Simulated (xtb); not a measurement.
# CuPH3Br (SMILES [PH3]->[Cu][Br]) at GFN2-xTB

Aim: the solvation energy at fixed shape (ALPB, cs2) of CuPH3Br at GFN2-xTB, from 2 runs. 

The results are computed with xtb 6.7.1 later snapshot.

1 further run of the same task is left out (set aside as unsound or not needed).

**1. The system as given**

CuPH3Br: 6 atoms, total charge 0, spin state singlet. As SMILES, `[PH3]->[Cu][Br]`. The shape comes from GFN2-xTB, which is rough for such elements, and wasn't checked as a minimum.

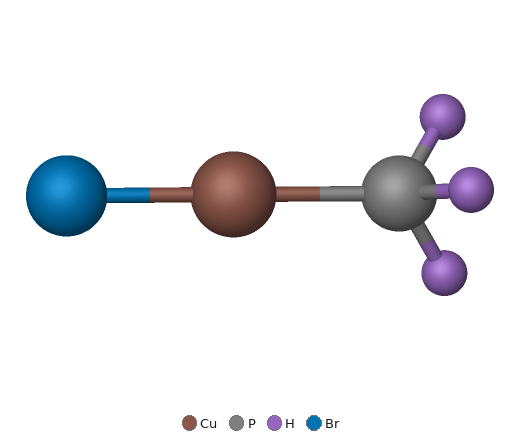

The structure, seen from a chosen angle (copper brown, phosphorus grey, hydrogen purple, bromine blue).

**2. Energy and one-electron properties at GFN2-xTB**

xtb.inp

```
$chrg 0
$spin 0
$end
```

start.xyz

```xyz
6

Cu    -0.002910     0.020720    -1.462940
P     -0.002020     0.002590     0.750150
H      1.178550    -0.107230     1.459930
H     -0.672080    -0.982840     1.450550
H     -0.504840     1.057000     1.486750
Br     0.003290     0.009780    -3.684430
```

Command:

```sh
$ xtb start.xyz --gfn 2 --esp --input xtb.inp -P 1 | tee out.txt
```

Output, cut to the lines that bear on the results:

```text
* xtb version 6.7.1
[...]
          :  # basis functions                  33          :
[...]
          :  # electrons                        26          :
[...]
          :  Hamiltonian                  GFN2-xTB          :
[...]
          :  net charge                          0          :
          :  unpaired electrons                  0          :
[...]
   *** convergence criteria satisfied after 13 iterations ***
[...]
         ::                     SUMMARY                     ::
         :::::::::::::::::::::::::::::::::::::::::::::::::::::
         :: total energy             -12.075399406286 Eh    ::
         :: gradient norm              0.000604861346 Eh/a0 ::
         :: HOMO-LUMO gap              2.819573608521 eV    ::
         ::.................................................::
         :: SCC energy               -12.115339442146 Eh    ::
         :: -> isotropic ES            0.031550624828 Eh    ::
         :: -> anisotropic ES          0.003508622385 Eh    ::
         :: -> anisotropic XC         -0.023275169646 Eh    ::
         :: -> dispersion             -0.003316175199 Eh    ::
         :: repulsion energy           0.039940035861 Eh    ::
         :: add. restraining           0.000000000000 Eh    ::
         :: total charge              -0.000000000000 e     ::
         :::::::::::::::::::::::::::::::::::::::::::::::::::::
[...]
        13        2.0000           -0.3586720              -9.7600 (HOMO)
        14                         -0.2550546              -6.9404 (LUMO)
[...]
     #   Z          covCN         q      C6AA      α(0)
     1  29          1.754     0.165   146.711    27.580
     2  15          3.860     0.049   158.042    22.583
     3   1          0.977     0.066     2.128     2.279
     4   1          0.977     0.066     2.129     2.280
     5   1          0.977     0.066     2.119     2.275
     6  35          0.826    -0.412   196.492    22.600
[...]
     #   Z sym  total        # sym  WBO       # sym  WBO       # sym  WBO
 ---------------------------------------------------------------------------
     1  29      1.686 --     6      0.863     2      0.759
     2  15      3.678 --     4      0.961     3      0.961     5      0.960
                             1      0.759
     3   1      0.996 --     2      0.961
     4   1      0.996 --     2      0.961
     5   1      0.995 --     2      0.960
     6  35      0.902 --     1      0.863
 ---------------------------------------------------------------------------
[...]
molecular dipole:
                 x           y           z       tot (Debye)
 q only:       -0.004      -0.003       3.031
   full:       -0.008       0.005       4.533      11.521
molecular quadrupole (traceless):
[...]
          | TOTAL ENERGY              -12.075399406286 Eh   |
          | GRADIENT NORM               0.000604861346 Eh/α |
          | HOMO-LUMO GAP               2.819573608521 eV   |
           -------------------------------------------------
[...]
```

Standard error:

```text
normal termination of xtb
```

It took 0.29 s on 1 thread of Arm Neoverse V2, shared host.

Atomic charges (e):

| atom | Mulliken |
| --- | --- |
| Cu1 | +0.165 |
| P2 | +0.049 |
| H3 | +0.066 |
| H4 | +0.066 |
| H5 | +0.066 |
| Br6 | -0.412 |

**3. The charge distribution at GFN2-xTB (ALPB cs2)**

input.xyz

```xyz
6
Cu(PH3)Br
Cu    -0.00291     0.02072    -1.46294
P     -0.00202     0.00259     0.75015
H      1.17855    -0.10723     1.45993
H     -0.67208    -0.98284     1.45055
H     -0.50484     1.05700     1.48675
Br     0.00329     0.00978    -3.68443
```

Command:

```sh
$ xtb input.xyz --alpb cs2 --gfn2 --esp -u 0 > xtb.out 2> xtb.err
```

Output, cut to the lines that bear on the results:

```text
* xtb version 6.7.1
[...]
      * Solvation model:               ALPB
        Solvent                        cs2
[...]
        Solvent mass                       7.6140E+01 g/mol
[...]
          :  # basis functions                  33          :
[...]
          :  # electrons                        26          :
[...]
          :  Hamiltonian                  GFN2-xTB          :
[...]
          :  net charge                          0          :
          :  unpaired electrons                  0          :
[...]
   *** convergence criteria satisfied after 13 iterations ***
[...]
         ::                     SUMMARY                     ::
         :::::::::::::::::::::::::::::::::::::::::::::::::::::
         :: total energy             -12.091152200687 Eh    ::
         :: w/o Gsasa/hb/shift       -12.083714860849 Eh    ::
         :: gradient norm              0.008289139198 Eh/a0 ::
         :: HOMO-LUMO gap              3.413567520784 eV    ::
         ::.................................................::
         :: SCC energy               -12.131092236547 Eh    ::
         :: -> isotropic ES            0.041973358098 Eh    ::
         :: -> anisotropic ES          0.003092856013 Eh    ::
         :: -> anisotropic XC         -0.017205931333 Eh    ::
         :: -> dispersion             -0.003275140714 Eh    ::
         :: -> Gsolv                  -0.017323858409 Eh    ::
         ::    -> Gelec               -0.009886518572 Eh    ::
         ::    -> Gsasa               -0.012417807859 Eh    ::
         ::    -> Ghb                  0.000000000000 Eh    ::
         ::    -> Gshift               0.004980468022 Eh    ::
[...]
        13        2.0000           -0.3614134              -9.8346 (HOMO)
        14                         -0.2359672              -6.4210 (LUMO)
[...]
     #   Z          covCN         q      C6AA      α(0)
     1  29          1.754     0.182   146.432    27.554
     2  15          3.860     0.068   157.226    22.524
     3   1          0.977     0.078     1.995     2.207
     4   1          0.977     0.078     1.997     2.208
     5   1          0.977     0.079     1.985     2.202
     6  35          0.826    -0.485   198.668    22.725
[...]
          | TOTAL ENERGY              -12.091152200687 Eh   |
          | GRADIENT NORM               0.008289139198 Eh/α |
          | HOMO-LUMO GAP               3.413567520784 eV   |
           -------------------------------------------------
[...]
```

Standard error:

```text
normal termination of xtb
```

Wall time 0.29 s (1 thread of Arm Neoverse V2, shared host).

Atomic charges (e):

| atom | Mulliken |
| --- | --- |
| Cu1 | +0.182 |
| P2 | +0.068 |
| H3 | +0.078 |
| H4 | +0.078 |
| H5 | +0.079 |
| Br6 | -0.485 |

**4. Outcome**

At GFN2-xTB:

| quantity | value |
| --- | --- |
| gas phase: total energy | -12.07540 Eh |
| gas phase: dipole moment | 11.52 D |
| gas phase: HOMO energy | -9.76 eV |
| gas phase: LUMO energy | -6.94 eV |
| gas phase: HOMO–LUMO gap | 2.82 eV |
| gas phase: dispersion energy | -8.71 kJ/mol |
| gas phase: mean polarisability (D4 model) | 79.6 bohr³ |
| ALPB, cs2: total energy | -12.09115 Eh |
| ALPB, cs2: dipole moment | 11.81 D |
| ALPB, cs2: HOMO energy | -9.83 eV |
| ALPB, cs2: LUMO energy | -6.42 eV |
| ALPB, cs2: HOMO–LUMO gap | 3.41 eV |
| ALPB, cs2: dispersion energy | -8.60 kJ/mol |
| ALPB, cs2: solvent term in the energy | -45.5 kJ/mol |
| ALPB, cs2: mean polarisability (D4 model) | 79.4 bohr³ |
| energy change from gas to solvent at fixed shape | -0.429 eV |

In words: The solvent model (ALPB, cs2) lowers the energy by 0.43 eV (−41.4 kJ/mol) at the same shape.
